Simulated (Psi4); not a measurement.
# CH2I2 (SMILES ICI) at wB97X-V/def2-SVP (core potential)

What is the vertical ionisation energy of CH2I2 at wB97X-V/def2-SVP (core potential)? 

The results are computed with Psi4 1.11.

7 further runs of the same task are left out: 4 that didn't finish, 3 set aside as unsound or not needed.

### 1 The molecule

CH2I2 has 5 atoms, charge 0, and is taken as a singlet. As SMILES, `ICI`. The coordinates come from a PBE0-D4/def2-TZVP relaxation.

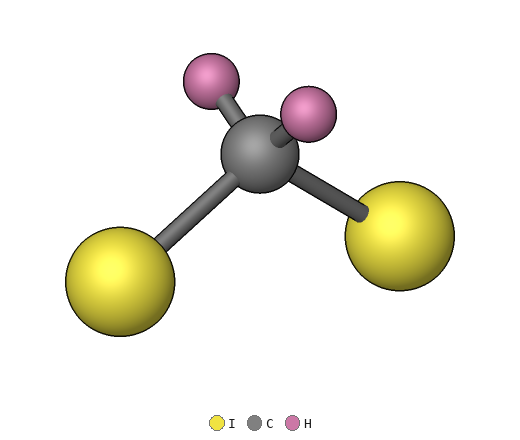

Viewed from a chosen angle; iodine yellow, carbon grey, hydrogen pink.

### 2 A single-point energy at wB97X-V/def2-SVP (core potential)

calc.in

```
memory 1600 mb

molecule {
  I
  C 1 2.12218
  I 2 2.122274 1 115.23525
  H 2 1.083791 1 107.50754 3 -119.81979
  H 2 1.08378 4 111.66321 3 -117.6841
  symmetry c1
  no_reorient
  no_com
}

set puream true
set e_convergence 1e-09
set d_convergence 1e-08
set scf_type pk
set dft_radial_points 99
set dft_spherical_points 590

e, wfn = energy("wb97x-v/def2-SVP", return_wfn=True)
```

Command:

```
$ psi4 calc.in calc.out -n 1
```

calc.out:

```text
[...]
    !!!  WARNING: ECP capability is in beta. Please check occupations closely.  !!!
[...]
  Running in c1 symmetry.
[...]
  Nuclear repulsion =  193.142774273862130
[...]
  Multiplicity = 1
[...]
  Nalpha       = 29
  Nbeta        = 29
[...]
    Number of basis functions: 76
[...]
   @RKS iter   1:  -634.42127928455648   -6.27026e+00   7.49714e-03 ADIIS/DIIS
[...]
   @RKS iter  12:  -634.62909024390933   -5.22959e-12   5.25500e-09 DIIS
[...]
    Orbital Energies [Eh]
    ---------------------
    Doubly Occupied:
       1A    -10.378413     2A     -6.954010     3A     -6.954005
       4A     -4.989556     5A     -4.989551     6A     -4.972264
       7A     -4.972259     8A     -4.971987     9A     -4.971982
      10A     -2.042385    11A     -2.042264    12A     -2.036988
      13A     -2.036941    14A     -2.036722    15A     -2.036703
      16A     -2.022292    17A     -2.022291    18A     -2.022286
      19A     -2.022286    20A     -0.922311    21A     -0.825549
      22A     -0.747491    23A     -0.586779    24A     -0.508598
      25A     -0.475713    26A     -0.372310    27A     -0.366703
      28A     -0.360883    29A     -0.349081
[...]
  @RKS Final Energy:  -634.62909024390933
   => Energetics <=
    Nuclear Repulsion Energy =            193.1427742738621305
    One-Electron Energy =               -1473.2018481496786535
    Two-Electron Energy =                 680.3012364126395823
    DFT Exchange-Correlation Energy =     -35.0909991285501235
    Empirical Dispersion Energy =           0.0000000000000000
    VV10 Nonlocal Energy =                  0.2197463478176785
    Total Energy =                       -634.6290902439093315
[...]
 Multipole Moments:
 ------------------------------------------------------------------------------------
     Multipole            Electronic (a.u.)      Nuclear  (a.u.)        Total (a.u.)
 ------------------------------------------------------------------------------------
 L = 1.  Multiply by 2.5417464519 to convert [e a0] to [Debye]
 Dipole X            :          0.0000487           -0.0000583           -0.0000096
 Dipole Y            :        -10.1544443           10.5242009            0.3697565
 Dipole Z            :         -6.4396347            6.6740386            0.2344039
 Magnitude           :                                                    0.4377957
[...]
```

Run time: 2 min. Hardware: 1 thread of Intel Xeon at 2.50GHz (Skylake/Cascade Lake), shared host; peak memory 0.83 GiB.

### 3 The doublet cation, same level

job.py

```python
import psi4

psi4.set_memory(1600000000)
psi4.set_num_threads(1)
psi4.set_output_file('ch2i2.out', False)

molecule = psi4.geometry("""
1 2
I
C 1 2.12218
I 2 2.122274 1 115.23525
H 2 1.083791 1 107.50754 3 -119.81979
H 2 1.08378 4 111.66321 3 -117.6841
units angstrom
symmetry c1
""")

psi4.set_options({
    'basis': 'def2-SVP',
    'reference': 'uks',
    'puream': True,
    'e_convergence': 1e-09,
    'd_convergence': 1e-08,
    'scf_type': 'pk',
    'dft_radial_points': 99,
    'dft_spherical_points': 590,
    'maxiter': 200,
})

e_tot, wfn = psi4.energy("wb97x-v", return_wfn=True)
print(f'total energy {e_tot:.8f} hartree = {e_tot * 27.211386:.5f} eV')
```

Command:

```
$ python job.py
```

ch2i2.out:

```text
[...]
    !!!  WARNING: ECP capability is in beta. Please check occupations closely.  !!!
[...]
  Running in c1 symmetry.
[...]
  Nuclear repulsion =  193.142774273862130
[...]
  Multiplicity = 2
[...]
  Nalpha       = 29
  Nbeta        = 28
[...]
    Number of basis functions: 76
[...]
   @UKS iter   1:  -634.14285979768317   -5.99112e+00   5.83916e-03 DIIS/ADIIS
[...]
   @UKS iter  26:  -634.26195534446708   -3.80851e-11   6.95195e-09 DIIS
[...]
   @S^2 Observed:                7.522675262E-01
[...]
    Orbital Energies [Eh]
    ---------------------
    Alpha Occupied:
       1A    -10.589768     2A     -7.190250     3A     -7.190189
       4A     -5.222683     5A     -5.222628     6A     -5.215537
       7A     -5.215470     8A     -5.204184     9A     -5.204127
      10A     -2.277781    11A     -2.277658    12A     -2.276405
      13A     -2.276340    14A     -2.267331    15A     -2.267262
      16A     -2.261074    17A     -2.261009    18A     -2.259401
      19A     -2.259339    20A     -1.144049    21A     -1.056919
      22A     -0.968805    23A     -0.800265    24A     -0.722923
      25A     -0.691416    26A     -0.601837    27A     -0.593566
      28A     -0.586613    29A     -0.565035
    Alpha Virtual:
[...]
  @UKS Final Energy:  -634.26195534446708
   => Energetics <=
    Nuclear Repulsion Energy =            193.1427742738621305
    One-Electron Energy =               -1459.9695153839409159
    Two-Electron Energy =                 667.2913677507019656
    DFT Exchange-Correlation Energy =     -34.9443252743398105
    Empirical Dispersion Energy =           0.0000000000000000
    VV10 Nonlocal Energy =                  0.2177432892495244
    Total Energy =                       -634.2619553444670828
[...]
 Multipole Moments:
 ------------------------------------------------------------------------------------
     Multipole            Electronic (a.u.)      Nuclear  (a.u.)        Total (a.u.)
 ------------------------------------------------------------------------------------
 L = 1.  Multiply by 2.5417464519 to convert [e a0] to [Debye]
 Dipole X            :          0.0000498           -0.0000583           -0.0000086
 Dipole Y            :        -10.0314028           10.5242009            0.4927980
 Dipole Z            :         -6.3625078            6.6740386            0.3115309
 Magnitude           :                                                    0.5830106
[...]
```

Standard output:

```text
total energy -634.26195534 hartree = -17259.14689 eV
```

Wall time 4.1 min (1 thread of Intel Xeon at 2.50GHz (Skylake/Cascade Lake), shared host); peak memory 0.82 GiB.

### 4 Outcome

At wB97X-V/def2-SVP (core potential):

| quantity | value |
| --- | --- |
| singlet CH2I2: total energy | -634.62909 Eh |
| singlet CH2I2: dipole moment | 1.11 D |
| singlet CH2I2: HOMO energy | -9.50 eV |
| singlet CH2I2: LUMO energy | 0.45 eV |
| singlet CH2I2: HOMO–LUMO gap | 9.95 eV |
| doublet cation: total energy | -634.26196 Eh |
| doublet cation: HOMO energy (highest over α and β) | -14.24 eV |
| doublet cation: LUMO energy (lowest over α and β) | -10.16 eV |
| doublet cation: ⟨S²⟩ | 0.752 |
| vertical ionisation energy (to the doublet cation) | 9.990 eV |

**Reading.** The vertical ionisation energy comes to 9.99 eV (230 kcal/mol). The negative HOMO energy of the first species, 9.50 eV, lies 0.49 eV below that difference.
